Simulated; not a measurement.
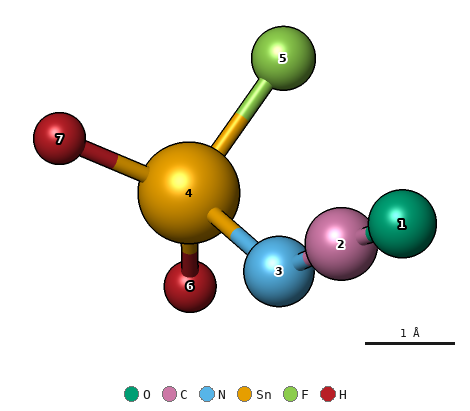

The structure (ball-and-stick view, seen at a tilt; atoms are numbered from 1 in the order of the input). Sticks mark near contacts.

**Single-point calculation of CH2FNOSn**

- system: CH2FNOSn, multiplicity 3, SMILES O=C=[N][SnH2][F]
- method: CCSD(T)/def2-SVP, UHF, core potentials def2-SVP

The run did not end well. The geometry is that of the parent species in another charge or spin state. The geometry comes from this level: PBE0-D4/def2-TZVP.

## Log
```
Functional definition: HF
  name "HF"
  exchange = exact_x
  correlation = 0
these checks for a lower state are left out or cut short: cluster_reference, increment
2102 factors; integrals over basis functions are off by at most 3.3e-9 eV
mean field evaluation 1: about -13074.9796 eV, gradient 3.1e1 eV
mean field evaluation 2: about -13075.1679 eV, gradient 3.1e1 eV
mean field evaluation 4: about -13079.5648 eV, gradient 3.8e0 eV
mean field evaluation 8: about -13080.5778 eV, gradient 1.7e0 eV
mean field evaluation 16: about -13081.0008 eV, gradient 5.6e-1 eV
mean field evaluation 32: about -13081.1113 eV, gradient 4.0e-1 eV
mean field evaluation 64: about -13081.0169 eV, gradient 6.0e-1 eV
mean field evaluation 96: about -13079.8853 eV, gradient 3.3e0 eV
mean field evaluation 128: about -13080.1677 eV, gradient 1.2e0 eV
mean field evaluation 160: about -13078.7078 eV, gradient 3.8e0 eV
mean field evaluation 192: about -13081.0016 eV, gradient 6.0e-1 eV
mean field evaluation 224: about -13081.1114 eV, gradient 9.1e-2 eV
mean field -13081.11419142 eV, -480.7220798371 hartree, gradient 3.0e-8 eV, S^2 2.049720; 15 other end points of the search recorded, 0 dependent functions left out
8 core orbitals not correlated: weight in the atoms' cores, before any rotation towards them, 1.000 or more for the frozen orbitals, at most 0.000 for the correlated occupied ones
reference -13081.11419142 eV, -480.7220798371 hartree; 20, 18 occupied and 64, 66 virtual orbitals, 2102 factors
second order -19.31067822 eV of doubles, -0.00000000 eV of singles
cycle   1  -19.47680031 eV  change   -1.7e-1 eV  update   1.4e-1
cycle   2  -20.10761877 eV  change   -6.3e-1 eV  update   5.0e-2
cycle   3  -20.32617840 eV  change   -2.2e-1 eV  update   4.0e-2
cycle   4  -20.34866266 eV  change   -2.2e-2 eV  update   2.4e-2
cycle   5  -20.35238143 eV  change   -3.7e-3 eV  update   2.1e-2
cycle   6  -20.38049065 eV  change   -2.8e-2 eV  update   1.7e-2
cycle   7  -20.40901666 eV  change   -2.9e-2 eV  update   1.3e-2
cycle   8  -20.41838325 eV  change   -9.4e-3 eV  update   7.5e-3
cycle   9  -20.42059669 eV  change   -2.2e-3 eV  update   4.8e-3
cycle  10  -20.42422496 eV  change   -3.6e-3 eV  update   3.2e-3
cycle  11  -20.42417430 eV  change    5.1e-5 eV  update   2.0e-3
cycle  12  -20.42649565 eV  change   -2.3e-3 eV  update   1.3e-3
cycle  13  -20.42649749 eV  change   -1.8e-6 eV  update   1.1e-3
cycle  14  -20.42729295 eV  change   -8.0e-4 eV  update   8.4e-4
cycle  15  -20.42684195 eV  change    4.5e-4 eV  update   6.9e-4
cycle  16  -20.42712986 eV  change   -2.9e-4 eV  update   5.7e-4
cycle  17  -20.42712145 eV  change    8.4e-6 eV  update   4.7e-4
cycle  18  -20.42731924 eV  change   -2.0e-4 eV  update   3.6e-4
cycle  19  -20.42729547 eV  change    2.4e-5 eV  update   2.3e-4
cycle  20  -20.42730687 eV  change   -1.1e-5 eV  update   1.4e-4
cycle  21  -20.42734992 eV  change   -4.3e-5 eV  update   8.6e-5
cycle  22  -20.42740349 eV  change   -5.4e-5 eV  update   6.3e-5
cycle  23  -20.42744351 eV  change   -4.0e-5 eV  update   5.2e-5
cycle  24  -20.42745903 eV  change   -1.6e-5 eV  update   4.4e-5
cycle  25  -20.42746127 eV  change   -2.2e-6 eV  update   3.9e-5
cycle  26  -20.42746082 eV  change    4.5e-7 eV  update   3.6e-5
cycle  27  -20.42746690 eV  change   -6.1e-6 eV  update   3.3e-5
cycle  28  -20.42746200 eV  change    4.9e-6 eV  update   3.1e-5
cycle  29  -20.42745870 eV  change    3.3e-6 eV  update   2.7e-5
cycle  30  -20.42745630 eV  change    2.4e-6 eV  update   2.6e-5
cycle  31  -20.42746693 eV  change   -1.1e-5 eV  update   2.0e-5
cycle  32  -20.42747045 eV  change   -3.5e-6 eV  update   1.1e-5
cycle  33  -20.42748686 eV  change   -1.6e-5 eV  update   9.1e-6
cycle  34  -20.42749690 eV  change   -1.0e-5 eV  update   6.4e-6
cycle  35  -20.42750522 eV  change   -8.3e-6 eV  update   4.3e-6
cycle  36  -20.42750908 eV  change   -3.9e-6 eV  update   2.7e-6
cycle  37  -20.42751089 eV  change   -1.8e-6 eV  update   2.0e-6
cycle  38  -20.42751079 eV  change    1.0e-7 eV  update   1.4e-6
cycle  39  -20.42750915 eV  change    1.6e-6 eV  update   1.0e-6
cycle  40  -20.42750872 eV  change    4.3e-7 eV  update   7.5e-7
cycle  41  -20.42750908 eV  change   -3.6e-7 eV  update   6.1e-7
cycle  42  -20.42750891 eV  change    1.7e-7 eV  update   5.1e-7
cycle  43  -20.42750873 eV  change    1.8e-7 eV  update   4.0e-7
cycle  44  -20.42750789 eV  change    8.4e-7 eV  update   3.0e-7
cycle  45  -20.42750775 eV  change    1.4e-7 eV  update   2.1e-7
cycle  46  -20.42750806 eV  change   -3.1e-7 eV  update   1.4e-7
cycle  47  -20.42750816 eV  change   -1.0e-7 eV  update   7.2e-8
cycle  48  -20.42750823 eV  change   -7.7e-8 eV  update   5.5e-8
cycle  49  -20.42750824 eV  change   -3.5e-9 eV  update   4.2e-8
cycle  50  -20.42750820 eV  change    3.2e-8 eV  update   2.5e-8
cycle  51  -20.42750819 eV  change    1.9e-8 eV  update   2.0e-8
cycle  52  -20.42750821 eV  change   -2.0e-8 eV  update   1.6e-8
cycle  53  -20.42750821 eV  change   -4.7e-9 eV  update   1.2e-8
cycle  54  -20.42750823 eV  change   -1.6e-8 eV  update   1.1e-8
cycle  55  -20.42750822 eV  change    2.6e-9 eV  update   9.5e-9
cycle  56  -20.42750821 eV  change    1.5e-8 eV  update   8.2e-9
cycle  57  -20.42750820 eV  change    4.4e-9 eV  update   5.8e-9
cycle  58  -20.42750820 eV  change    2.3e-9 eV  update   4.1e-9
```

This output came from the following input.

## The input
```yaml
crystal:
  periodic: [false, false, false]
  atoms:
    - {symbol: O, position_ang: [-0.221700, -2.869300, -0.931600]}
    - {symbol: C, position_ang: [-0.121500, -1.906800, -0.283800]}
    - {symbol: "N", position_ang: [-0.020900, -0.958200, 0.449400]}
    - {symbol: Sn, position_ang: [0.157400, 1.031600, 0.318500]}
    - {symbol: F, position_ang: [-0.877100, 1.510000, -1.220100]}
    - {symbol: H, position_ang: [-0.618600, 1.696100, 1.665200]}
    - {symbol: H, position_ang: [1.763800, 1.428500, -0.043200]}
basis:
  gaussian: {orbitals: def2-SVP}
scf: {omitted_lower_state_checks: [cluster_reference, increment]}
magnetization: {spin_polarized: true, initial_magnetization: 2}
accuracy: high
correlation: {method: ccsd_t, frozen_orbitals: {C: 1, F: 1, H: 0, "N": 1, O: 1, Sn: 4}}
```

Launch command:
```bash
dft run molecule.yaml --threads 1 --pin off --max-ram 3480MiB --events-out events.jsonl --progress --plain --runs-dir runs
```

## Outcome

- outcome: stopped at the time limit
- hardware: 1 thread of Arm Neoverse V2, 24 GiB of memory available, shared host
- wall time: 7.7 min
- peak memory: 1.4 GiB

## What went wrong

The run was cut off by its time limit, so the output is incomplete.
